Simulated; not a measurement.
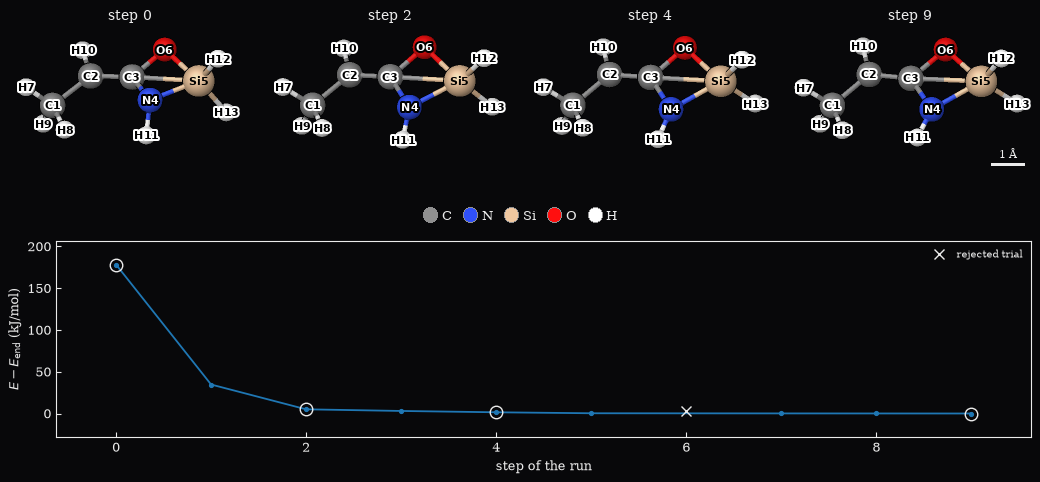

Frames of a relaxation of C3H7NOSi (coarse preliminary run), marked on the history of the run. A ball-and-stick model, seen at a tilt.

The start comes from a force field.

Theory: RKS PBE-D4/def2-SVP. Settings: force threshold 0.03 eV/Å; at most 200 steps.

What happens along the run?

Answer. The energy falls by 178.3 kJ/mol in 8 accepted moves (9 points after the start). The largest force component goes from 8 to 0.013 eV/Å. The line search rejected the trial step at point 6 of the run, counted from 0. The atom that moves furthest after the best rigid fit is H11 (0.46 Å). Largest moves by element: H 0.46 Å, N 0.32 Å, O 0.11 Å, Si 0.09 Å, C 0.09 Å. Some distances before and after: C3–N4 1.276 → 1.414 Å, N4–Si5 1.624 → 1.747 Å, C3–Si5 2.113 → 2.230 Å, C3–O6 1.323 → 1.403 Å. Among the angles between lasting bonds that change: Si5–N4–H11 114.5° → 145.1°, H12–Si5–H13 121.4° → 109.4°, C3–N4–H11 112.8° → 124.7°. Cost: 17 s on 4 threads of Arm Neoverse V1 (shared host). From step 0 to 2: H13 moves most (0.26 Å), energy −173.3 kJ/mol. From step 2 to 4: H11 moves most (0.27 Å), energy −3.55 kJ/mol. From step 4 to 9: H8 moves most (0.11 Å), energy −1.46 kJ/mol.

```csv
step,"E − E(0), kJ/mol","largest force component, eV/Å",note
0,0.00,7.9672,
1,-143.57,3.3180,
2,-173.27,0.5031,
3,-175.24,0.2135,
4,-176.82,0.5772,
5,-177.99,0.1789,
6,-175.76,0.2711,rejected
7,-178.17,0.1141,
8,-178.23,0.0567,
9,-178.28,0.0126,
```
